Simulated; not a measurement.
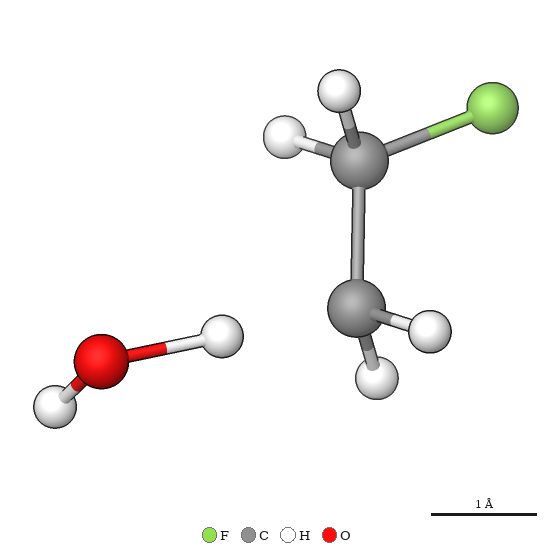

Starting geometry of the run.

Input file:

```yaml
crystal:
  periodic: [false, false, false]
  atoms:
    - {symbol: F, position_ang: [-1.197829, -2.079761, -0.696675]}
    - {symbol: C, position_ang: [-0.385966, -1.095208, 0.032758]}
    - {symbol: C, position_ang: [-0.407311, 0.271800, -0.481814]}
    - {symbol: H, position_ang: [0.425827, 1.029882, 0.340504]}
    - {symbol: O, position_ang: [1.161872, 1.718517, 1.089331]}
    - {symbol: H, position_ang: [-0.773780, -1.159626, 1.054557]}
    - {symbol: H, position_ang: [0.617101, -1.534473, 0.006411]}
    - {symbol: H, position_ang: [-0.018406, 0.336277, -1.505783]}
    - {symbol: H, position_ang: [-1.407177, 0.719345, -0.438332]}
    - {symbol: H, position_ang: [1.985570, 1.793247, 0.598943]}
basis:
  gaussian: {orbitals: def2-SVP}
total_charge: -1
hamiltonian: {xc: {name: revPBE}, dispersion: d4}
md: {n_steps: 80, timestep: 0.5, temperature: 200, ensemble: nve, seed: 449, initial_velocities: maxwell_boltzmann}
```

Command:

```sh
dft run in.yaml --threads 4 --pin off --events-out ev --progress --plain --max-ram 9574MiB
```

What the program printed (its end):

```
mean field -6927.07053331 eV, -254.5651467622 hartree, gradient 2.1e-5 eV, S^2 0.000000; 1 other end points of the search recorded, 0 dependent functions left out
the calculation of the forces begins
reference -6927.07056677 eV, -254.5651479916 hartree; 18, 18 occupied and 68, 68 virtual orbitals, 955 factors
md step    80: t =    40.00 fs  T =   302.3 K  F+E_penalty+E_count = -6927.54098965 eV  E_kin = 0.312628 eV  conserved = -6927.22836147 eV  (28 SCF iters, 3 dispersion substeps)
Total energy: -6927.54102311 eV, -254.5824369433 hartree
Atom 0 at    -1.262265    -2.182592    -0.677914 Å, force     0.177742     0.017089     0.044053 eV/Å
Atom 1 at    -0.350063    -1.081175    -0.042329 Å, force    -0.044714     0.024566     0.038696 eV/Å
Atom 2 at    -0.450522     0.276466    -0.554168 Å, force    -0.390399     0.280709    -0.733458 eV/Å
Atom 3 at     0.637747     1.281553     0.556919 Å, force    -1.138183    -0.120770    -0.495984 eV/Å
Atom 4 at     1.227022     1.840504     1.164321 Å, force     0.614083     0.161744     0.342942 eV/Å
Atom 5 at    -0.672398    -1.176641     1.048524 Å, force     0.383941    -0.005772    -0.647695 eV/Å
Atom 6 at     0.689555    -1.499968    -0.228877 Å, force    -0.531391     0.069388     0.381924 eV/Å
Atom 7 at    -0.041270     0.408084    -1.614119 Å, force    -0.258173    -0.232658     0.678291 eV/Å
Atom 8 at    -1.517644     0.691897    -0.545396 Å, force     0.788634    -0.248372     0.201920 eV/Å
Atom 9 at     2.000621     1.258846     1.052263 Å, force     0.398460     0.054074     0.189311 eV/Å
Dipole moment:     0.230988    -0.382564     0.033975 e Å
```

Self-consistency was reached.

Time and hardware: the run behind this (10 atoms in its input) needed 81 s on 4 threads of Arm Neoverse N1. The host was shared, so the time is rough. The program was a development build.
